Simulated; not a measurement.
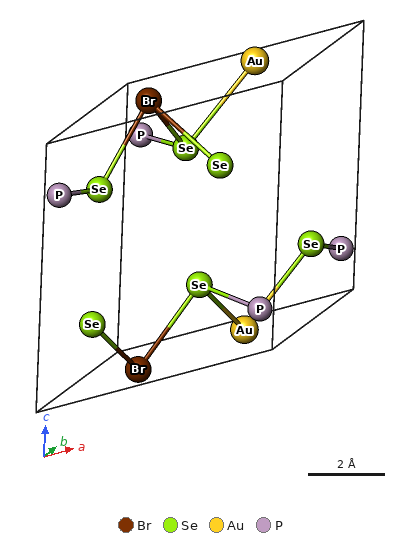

**Figure 1.** The structure as given in the input (ball-and-stick view of the cell of the calculation, seen slightly off an axis).

**Density-of-states calculation of AuP2Se6Br**

AuP2Se6Br (P1, 10 atoms in the cell), computed with DFT with PBE, PAW plane waves, no spin polarisation.

The structure is a cell in which some sites were substituted by a generator. It belongs to a series of runs on one base structure; here: semilocal partner. Figures and captions count atoms from 1; the log counts them from 0 in places.

Input file
```yaml
crystal:
  lattice:
    - [6.477561, 0.029773, 0.057627]
    - [3.212905, -5.643531, 0.082833]
    - [2.003441, 0.075009, -6.872663]
  atoms:
    - { symbol: Br, position: [0.306725, 0.364439, 0.006889] }
    - { symbol: Se, position: [0.378176, 0.646359, 0.751295] }
    - { symbol: Se, position: [0.925838, 0.660267, 0.262662] }
    - { symbol: Au, position: [0.642053, 0.698281, 0.001307] }
    - { symbol: Se, position: [0.724022, 0.066043, 0.735733] }
    - { symbol: Se, position: [0.204531, 0.064313, 0.265686] }
    - { symbol: P, position: [0.057885, 0.015136, 0.791929] }
    - { symbol: P, position: [0.932021, 0.026276, 0.161437] }
    - { symbol: Se, position: [0.561951, 0.34295, 0.267102] }
    - { symbol: Se, position: [0.134857, 0.293124, 0.733042] }
kpoints:
  mp_grid: { grid: [4, 3, 3], shift: [0.0, 0.0, 0.0] }
magnetization:
  spin_polarized: false
scf:
  occupations: { method: fermi_dirac, width: 0.0196 }
  lower_state_search: "off"
  max_iter: 200
hamiltonian:
  pseudopotentials: { kind: paw }
  xc: pbe
basis:
  ecutwfc: 420
  fft_grid_basis: typed
output:
  forces: true
  stress: true
  eigenvalues: true
  bader: true
  populations: true
  elf: true
  write_potential: true
  volumetric_format: npy
  dos:
    e_range: [-12, 8]
    de: 0.05
    projected: { site_lists: { Au: [Au], Br: [Br], P: [P], Se: [Se] } }
checkpoint:
  read: saved_state
```

Output
```
Warning: checkpoint.read: basis.xc_grid differs: saved 1, current 2 (points along each axis for each point of the dense box; where the key is left out runs that use forces, runs that use the stress, dielectric runs by a finite field, finite-displacement phonons, runs of phonons.displacement_patterns under a GGA or a meta-GGA, phonons by method: dfpt, dielectric runs by the response, runs on support functions, runs on PAW files under a meta-GGA or a hybrid on one, runs at kind: all_electron or under a hybrid on a GGA, runs under a text's formulas of a gradient, and runs on PAW files that evaluate rPW86 or Becke's exchange or LYP's correlation can take a finer level, which can go by the root key accuracy; a number is taken as typed: the saved number, typed, holds this deck to the state's level, where the deck is accepted there); the SCF iterates at this deck's level from the saved density; a trajectory continued from that state goes on on another energy surface; basis.xc_grid: 1, typed and accepted, keeps it on the saved one
Engine: dft, x86_64-unknown-linux-gnu
Pseudopotentials: kind: paw
Pseudopotential: Br, paw, valence charge 7, recommended cutoff 420 eV (normal), Br.paw
Pseudopotential: Se, paw, valence charge 16, recommended cutoff 420 eV (normal), Se.paw
Pseudopotential: Au, paw, valence charge 19, recommended cutoff 420 eV (normal), Au.paw
Pseudopotential: P, paw, valence charge 5, recommended cutoff 420 eV (normal), P.paw
Functional definition: PBE
  parameter kappa = 0.804
  parameter beta = 0.06672455060314922
  exchange = pbe_x(kappa = kappa, mu = beta*pi^2/3)
  correlation = pbe_c(beta = beta)
Crystal: 10 atoms, lattice volume = 252.527 Å³
Basis set: ecut = 420 eV, 4921 PW (Γ), exchange–correlation on 90×90×96 points (8 copies of the dense FFT grid, shifted against one another)
Bands: 80, of which v1, the nominal top of the filled ones, is band 66 counted from 1 (65 counted from 0)
Symmetry: 1 space group operations
Space group: P1 (ITA 1), of the structure as read, at distance tolerance 6.3e-5 Å
k-points: 19 of 36 (time reversal used)
Non-local potential: Br, projectors of the file, l = 0: 2, l = 1: 2, l = 2: 2
Non-local potential: Se, projectors of the file, l = 0: 2, l = 1: 2, l = 2: 3, l = 3: 1
Non-local potential: Au, projectors of the file, l = 0: 3, l = 1: 2, l = 2: 2, l = 3: 1
Non-local potential: P, projectors of the file, l = 0: 2, l = 1: 2, l = 2: 2
PAW form: soft (Blöchl's): semilocal exchange-correlation on the pseudo side does not see the compensation charge
PAW one-centre angular grid: Br, 110 points (default); XC on 64 Gauss nodes
PAW one-centre angular grid: Se, 590 points (default); XC on 64 Gauss nodes
PAW one-centre angular grid: Au, 590 points (default); XC on 64 Gauss nodes
PAW one-centre angular grid: P, 110 points (default); XC on 64 Gauss nodes
Initial density: read from a saved state, or passed on in memory by an earlier SCF of this step, an earlier step, the calling program or the single point that the run made first
Initial wavefunctions: pseudopotential atomic-orbital guess
Functional: x = pbe(κ = 0.804, μ = 0.2195149727645171), c = pbe(β = 0.06672455060314922)
iter 1 solved again at ethr=1.24e-6 eV; its pass at ethr=3.10e-3 eV (dr2=1.63e-3 eV) is discarded
SCF iter   1: F=—  HF=-50254.666476 eV  |F-HF|=—  |Δ(HF+E_count)|=         —  Δρ=5.59e-4  dr2=8.39e-4  ethr=1.24e-6  ⟨swp⟩=4.0  Hψ=10414  notcnv=0
preconditioner: auto → LDOS  [metal: Δε(μ)=0.015 eV  Ē_g=9.341 eV  σ=0.020 eV  W_gap=0.19  n_scr=70 (ndim 8)  ℏωp=18.7 eV  f_vac=0.078  D(μ)=6.62/eV (n_scr^D=42)  β→1.0]
SCF iter   2: F=—  HF=-50254.668007 eV  |F-HF|=—  |Δ(HF+E_count)|=   1.53e-3  Δρ=2.45e-4  dr2=2.16e-4  ethr=6.36e-7  ⟨swp⟩=2.0  Hψ=2394  notcnv=0
SCF iter   3: F=—  HF=-50254.667970 eV  |F-HF|=—  |Δ(HF+E_count)|=   3.69e-5  Δρ=9.44e-5  dr2=5.14e-5  ethr=1.64e-7  ⟨swp⟩=2.5  Hψ=2737  notcnv=0
SCF iter   4: F=—  HF=-50254.667946 eV  |F-HF|=—  |Δ(HF+E_count)|=   2.41e-5  Δρ=3.50e-5  dr2=5.99e-6  ethr=3.89e-8  ⟨swp⟩=2.1  Hψ=2088  notcnv=0
SCF iter   5: F=—  HF=-50254.667946 eV  |F-HF|=—  |Δ(HF+E_count)|=   3.11e-7  Δρ=1.80e-5  dr2=2.04e-6  ethr=4.54e-9  ⟨swp⟩=2.2  Hψ=2115  notcnv=0
SCF iter   6: F=—  HF=-50254.667946 eV  |F-HF|=—  |Δ(HF+E_count)|=   2.57e-7  Δρ=1.08e-5  dr2=7.25e-7  ethr=1.55e-9  ⟨swp⟩=2.0  Hψ=1913  notcnv=0
SCF iter   7: F=—  HF=-50254.667945 eV  |F-HF|=—  |Δ(HF+E_count)|=   1.25e-7  Δρ=5.41e-6  dr2=1.72e-7  ethr=5.49e-10  ⟨swp⟩=2.0  Hψ=1849  notcnv=0
SCF iter   8: F=-50254.667945 eV  HF=-50254.667945 eV  |F-HF|=2.60e-8  |Δ(HF+E_count)|=   2.43e-8  Δρ=2.70e-6  dr2=3.97e-8  ethr=7.58e-11  ⟨swp⟩=10.7  Hψ=10420  notcnv=0
SCF 1 converged in 8 iterations: F = -50254.667945 eV  dr2 = 3.97e-8
  greatest PAW one-centre occupation: 1.000 electrons in one spin orbital (limit 2), on the Au atom at site 3 (counted from 0), in its partial waves of l = 0
```

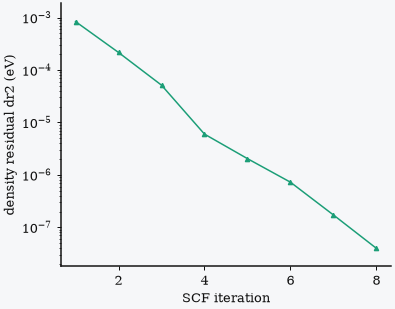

**Figure 2.** Convergence of the self-consistent field: density residual dr2 against the SCF iteration. The residual falls at every step.

```
SCF converged after 8 iterations
Free energy (F): -50254.667945 eV
Harris-Foulkes:  -50254.667945 eV  (|F-HF|=2.60e-8)
Internal energy: -50254.659925 eV  (E = F + TS)
E sigma→0 (E₀):  -50254.663935 eV
Entropy (-TS):   -0.008020 eV (-0.802 meV/atom)
Fermi energy:    7.590052 eV
--- Per-component energies (eV) ---
  E_band       = -2823.341728
  E_kinetic    = 1586.418951
  E_local      = -18944.209817  (includes V_loc(G=0)·N_el)
  E_nonlocal   = -3355.831885
  E_hartree    = 9027.115162
  E_xc         = -1234.960468
  E_vxc        = -1081.751265  (∫ρ·V_xc dr)
  E_paw        = -24564.035777  (= ΣΔE_a)
  E_vpaw       = 917.804513  (= ΣTr[D̂ρ^β])
  E_aug_tail   = -0.002102  (compensation charges beyond the density's cutoff)
  E_ewald      = -12769.153988
  E_smearing   = -0.008020  (= −TS)
  E_closure    = 0.000000  (closes the sum)
  Σ components = -50254.667945   (vs F -50254.667945, Δ=0.00e0)
--- Forces (eV/Å), atoms counted from 1 ---
  atom   1  Br    -0.14441494     0.30075887    -0.36218852
  atom   2  Se     0.89547841    -0.81888405     0.81384360
  atom   3  Se    -0.20817512    -1.70293742    -0.18985041
  atom   4  Au     0.01918544    -0.09947060    -0.17181814
  atom   5  Se    -0.43590934     0.72779606     0.44779910
  atom   6  Se    -0.07180247     0.66606915    -0.37867104
  atom   7  P     -0.71920712     1.26958583    -1.36414309
  atom   8  P     -0.67953844     0.30407663     0.18176022
  atom   9  Se     1.17400430     0.47090862    -0.25761830
  atom  10  Se     0.17039897    -1.11792110     1.28087565
  max |Σ_I F_I| component: 1.97e-5 eV/Å
--- Stress (GPa, compression-positive) ---
        4.115876      -0.713162      -0.679912
       -0.713162       1.729937       0.128045
       -0.679912       0.128045       3.046953
  P = ⅓ Tr σ = 2.9643 GPa (29.643 kbar)
--- Band table (eV; the first three rows and the last of 19) ---
  k-point 0: bands = ["-96.7013", "-48.2177", "-48.1816", "-48.1599", "-40.8965", "-40.8764", "-40.8041", "-40.7995", "-40.7933", "-40.7086", "-40.6985", "-40.6899", "-40.6448", "-40.6370", "-40.6236", "-40.6205", "-40.5573", "-40.5440", "-40.5189", "-40.5042", "-40.4781", "-40.4666", "-40.4594", "-40.4420", "-40.4359", "-40.4344", "-40.4041", "-40.3674", "-40.3219", "-40.3154", "-40.3076", "-40.3047", "-40.2464", "-40.2443", "-10.0245", "-7.7034", "-7.0419", "-5.9380", "-5.7181", "-5.5082", "-5.4304", "-2.5486", "-2.0914", "1.0695", "1.2398", "1.8472", "1.9420", "2.0763", "2.2162", "3.1707", "3.3798", "3.8176", "4.0612", "4.2658", "4.5559", "4.7627", "4.8462", "5.1374", "5.5942", "5.7564", "5.8458", "5.8802", "6.0331", "6.8597", "6.9741", "7.1956", "7.7756", "8.0152", "8.6039", "8.8714", "9.7785", "10.5007", "10.5550", "10.7261", "11.0887", "11.5985", "12.0465", "12.6186", "13.5661", "13.9319"]
  k-point 1: bands = ["-96.7013", "-48.2177", "-48.1816", "-48.1599", "-40.8965", "-40.8764", "-40.8041", "-40.7995", "-40.7933", "-40.7086", "-40.6985", "-40.6899", "-40.6448", "-40.6370", "-40.6236", "-40.6205", "-40.5573", "-40.5440", "-40.5189", "-40.5042", "-40.4781", "-40.4666", "-40.4594", "-40.4420", "-40.4359", "-40.4344", "-40.4041", "-40.3674", "-40.3219", "-40.3154", "-40.3076", "-40.3047", "-40.2464", "-40.2443", "-10.0125", "-7.7281", "-7.0613", "-5.9229", "-5.7232", "-5.5260", "-5.4319", "-2.3919", "-2.1130", "1.0661", "1.2561", "1.7678", "1.9425", "2.0570", "2.2510", "3.2889", "3.3059", "3.7438", "4.1540", "4.2580", "4.5241", "4.6979", "4.8178", "4.8495", "5.3786", "5.5638", "5.7123", "5.9676", "6.7203", "6.7809", "7.1268", "7.3491", "7.7880", "7.8635", "8.3377", "8.7804", "10.0757", "10.4539", "10.5823", "10.8607", "11.1220", "11.6439", "12.3255", "12.4709", "13.3872", "14.2800"]
  k-point 2: bands = ["-96.7013", "-48.2177", "-48.1816", "-48.1599", "-40.8965", "-40.8764", "-40.8041", "-40.7995", "-40.7933", "-40.7086", "-40.6985", "-40.6899", "-40.6448", "-40.6370", "-40.6236", "-40.6205", "-40.5573", "-40.5440", "-40.5189", "-40.5042", "-40.4781", "-40.4666", "-40.4594", "-40.4420", "-40.4359", "-40.4344", "-40.4041", "-40.3675", "-40.3219", "-40.3154", "-40.3076", "-40.3047", "-40.2464", "-40.2443", "-9.9604", "-7.8383", "-6.9704", "-6.0207", "-5.8170", "-5.5300", "-5.4510", "-2.4358", "-1.6671", "0.8094", "1.1367", "1.8315", "2.0833", "2.3981", "2.5284", "3.0088", "3.5425", "3.6721", "4.1172", "4.2628", "4.6248", "4.7143", "4.7522", "4.9619", "5.2319", "5.3971", "5.6425", "5.8583", "6.1399", "6.6958", "6.9588", "7.2845", "7.5267", "8.0988", "8.8543", "9.0987", "9.7792", "10.1282", "10.4309", "10.5141", "11.0950", "11.9392", "12.4236", "12.9848", "13.4831", "13.6088"]
  k-point 18: bands = ["-96.7013", "-48.2177", "-48.1816", "-48.1599", "-40.8965", "-40.8764", "-40.8041", "-40.7995", "-40.7933", "-40.7086", "-40.6985", "-40.6899", "-40.6448", "-40.6370", "-40.6236", "-40.6205", "-40.5573", "-40.5440", "-40.5189", "-40.5042", "-40.4781", "-40.4666", "-40.4594", "-40.4420", "-40.4361", "-40.4343", "-40.4041", "-40.3675", "-40.3219", "-40.3154", "-40.3076", "-40.3047", "-40.2464", "-40.2443", "-9.9301", "-7.8364", "-6.9943", "-6.1522", "-5.9062", "-5.5568", "-5.3398", "-2.3071", "-1.4269", "0.7391", "1.1685", "1.7620", "2.1358", "2.4019", "2.7431", "3.1004", "3.4055", "3.7006", "3.9111", "4.2103", "4.5163", "4.6548", "4.7015", "4.8445", "5.0443", "5.2802", "5.7027", "5.8670", "6.0603", "6.8562", "7.0326", "7.3183", "7.6612", "8.0212", "8.6759", "9.1813", "9.4831", "10.0436", "10.3550", "10.7973", "11.1700", "11.8863", "12.9549", "13.2016", "13.3974", "13.9848"]
--- Löwdin populations: 10 sites ---
  site symbol       q [e]
     0     Br      6.6383
     1     Se     16.1020
     2     Se     16.1191
     3     Au     18.6325
     4     Se     16.1795
     5     Se     16.1459
     6      P      4.4885
     7      P      4.6254
     8     Se     16.1839
     9     Se     16.1345
  spilling = 0.005685 (of n_electrons = 132.000000)
--- Bader charges: 10 sites ---
  site symbol  charge [e]  shift [e]
     0     Br      0.0713     0.0001
     1     Se     -0.0751     0.0009
     2     Se     -0.0728     0.0003
     3     Au      0.0688     0.0000
     4     Se     -0.1614     0.0021
     5     Se     -0.1418     0.0015
     6      P      0.3686     0.0064
     7      P      0.2691     0.0022
     8     Se     -0.1572     0.0009
     9     Se     -0.1694     0.0035
  estimated error of the sums over rays = 5.0e-4 e
```

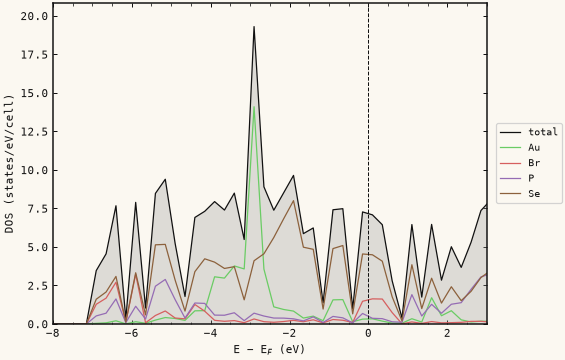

**Figure 3.** Density of states (projected on Löwdin-orthogonalised atomic shells), with energies from the Fermi level. There are states at the Fermi level: a metal at this level of theory.

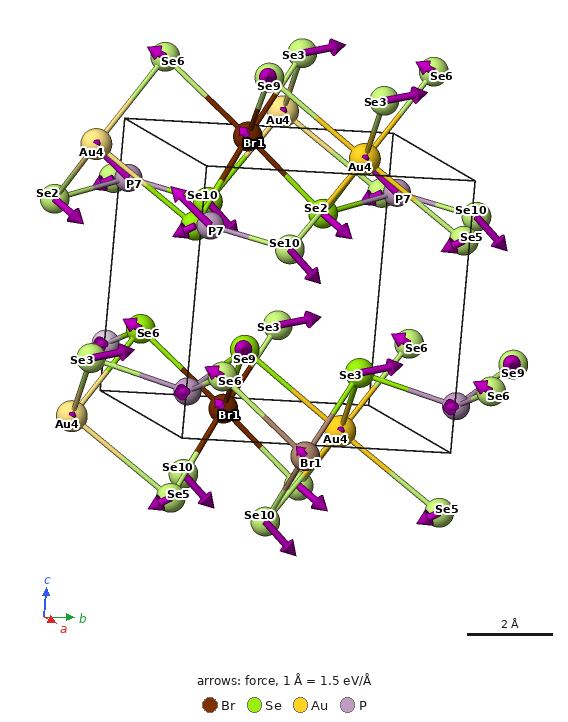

**Figure 4.** Forces on the atoms as pink arrows (ball-and-stick view of the cell of the calculation, seen slightly off an axis; neighbours outside the cell are drawn fainter; atoms are numbered from 1 in the order of the input). The largest act on P7 (2.00 eV/Å); Se3 (1.73 eV/Å); Se10 (1.71 eV/Å); Se2 (1.46 eV/Å), among others. The geometry is not a stationary point of this energy.

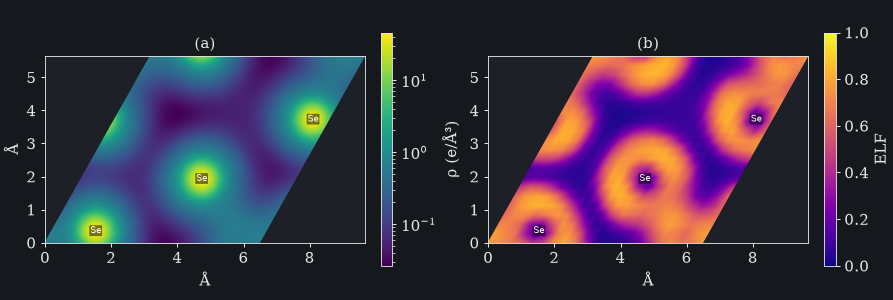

**Figure 5.** (a) valence pseudo-density; (b) electron localisation function on the plane of lattice vectors 1 and 2 of the input at fractional height 0.263 along vector 3, interpolated from points about 0.3 Å apart. The plane passes within 0.2 Å of Se sites. The density in this plane falls to 0.028 e/Å³ at its lowest. The fields are smooth PAW fields, not the true ones close to the nuclei.

Summary

- outcome: converged
- space group (tolerance 0.01 Å): P1 (1)
- electrons treated: 132
- free energy: −50254.6679 eV
- Fermi energy: 7.590 eV
- pressure: 2.96 GPa
- electronic character: metal
- largest force (length of the vector): 1.997 eV/Å
- hardware: 2 threads of an x86-64 CPU, shared host
- wall time: 1.7 min (CPU time 3.4 min)
- peak memory: 0.84 GiB

Spin–orbit coupling is left out, which matters for Au.
